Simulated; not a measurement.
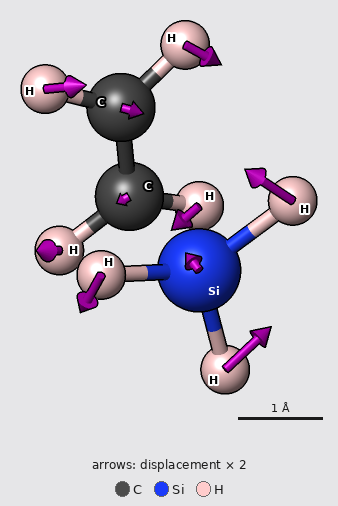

A relaxation of C2H7Si (charge +1). The starting structure is drawn; purple arrows show the displacements, 2 times their true length. The two geometries are superimposed by the best rigid fit.

The picture is a ball-and-stick view, seen from a free direction.

The calculation used RKS PBE0-D4/def2-TZVP. (force threshold 0.005 eV/Å; at most 200 steps)

Q: Which element moves most?

A: Hydrogen: up to 0.42 Å, against 0.16 Å for silicon.

Q: What happened in the run?

A: Over 13 geometry steps the energy falls by 3.00 kcal/mol. Largest force component: 0.91 eV/Å at the start, 0.00056 eV/Å at the end. The largest move after the best rigid fit is that of an H atom, 0.42 Å. Largest moves by element: H 0.42 Å, Si 0.16 Å, C 0.15 Å. Some distances before and after: C–Si 2.491 → 2.250 Å, C–Si 2.372 → 2.250 Å, H–Si 1.460 → 1.475 Å, C–C 1.347 → 1.358 Å. Among the angles between lasting bonds that change: H–Si–H 116.7° → 114.2°. The run took 20 s on 2 threads of Intel Xeon 6975P-C, on a shared host.
